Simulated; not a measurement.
# Run report: CH$_{6}$AsBOSi, single-point calculation

CH$_{6}$AsBOSi, SMILES O=CB([SiH3])[AsH2], set up with RKS PBE-d3bjatm/6-31G*.

The geometry comes from this level: PBE0-D4/def2-TZVP.

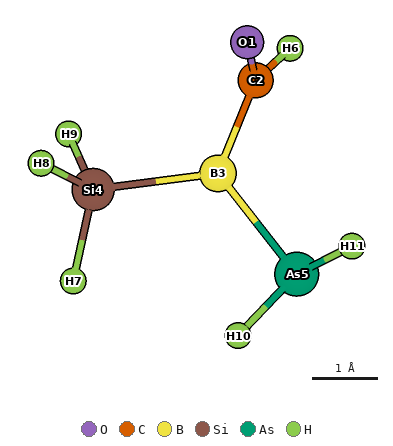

Fig. 1: The structure as given in the input (ball-and-stick view, seen at a tilt; atoms are numbered from 1 in the order of the input). Bond lengths as drawn: As–B 1.98 Å, As–H 1.51 Å, B–C 1.56 Å, B–Si 2.01 Å, C–H 1.12 Å, C–O 1.21 Å and H–Si 1.49 Å.

## The input
```yaml
crystal:
  periodic: [true, true, true]
  atoms:
    - {symbol: O, position_ang: [-0.927659, 0.921451, 2.158934]}
    - {symbol: C, position_ang: [-0.584516, 1.293377, 1.056078]}
    - {symbol: B, position_ang: [0.124289, 0.295341, 0.082640]}
    - {symbol: Si, position_ang: [-0.973166, -0.944113, -1.058656]}
    - {symbol: As, position_ang: [2.098016, 0.374203, -0.112577]}
    - {symbol: H, position_ang: [-0.783529, 2.346707, 0.740729]}
    - {symbol: H, position_ang: [-0.142955, -1.643461, -2.075649]}
    - {symbol: H, position_ang: [-1.572829, -1.953073, -0.142695]}
    - {symbol: H, position_ang: [-2.072289, -0.218460, -1.752821]}
    - {symbol: H, position_ang: [2.393205, -1.105588, -0.205711]}
    - {symbol: H, position_ang: [2.506734, 0.576613, 1.330329]}
basis:
  gaussian: {orbitals: "6-31G*"}
hamiltonian: {xc: {name: PBE}, dispersion: d3bjatm}
output: {forces: true}
```

Command:
```bash
dft run in.yaml --threads 4 --pin off --events-out ev --progress --plain --max-ram 10444MiB
```

## The program's output
```
Error: YAML parse error: error: line 2 column 3: crystal: missing field `lattice` (a structure is typed as `lattice` and `atoms`, a molecule's as `atoms` in Å alone, or read from a run's directory, `checkpoint`)
 --> <input>:2:3
  |
1 | crystal:
2 |   periodic: [true, true, true]
  |   ^ crystal: missing field `lattice` (a structure is typed as `lattice` and `atoms`, a molecule's as `atoms` in Å alone, or read from a run's directory, `checkpoint`)
3 |   atoms:
4 |     - {symbol: O, position_ang: [-0.927659, 0.921451, 2.158934]}
  |
```

## Outcome

| quantity | value |
| --- | --- |
| outcome | refused by the program |
| hardware | 4 threads of Arm Neoverse V2, 23 GiB of memory available, shared host |

## Diagnosis

This input holds a deliberate fault: periodic. The program refused the input: “YAML parse error: error: line 2 column 3: crystal: missing field `lattice` (a structure is typed as `lattice` and `atoms`, a molecule's as `atoms` in Å alone, or read from a run's directory, `checkpoint`) --> <input>:2:3 | 1 | crystal: 2 | periodic: [true, true, true] | ^ crystal: missing field `lattice` (a structure …”

Cost: the run behind this (11 atoms in its input) lasted 0.05 s of wall time on 4 threads of Arm Neoverse V2. The machine was shared, and the program was a development build.
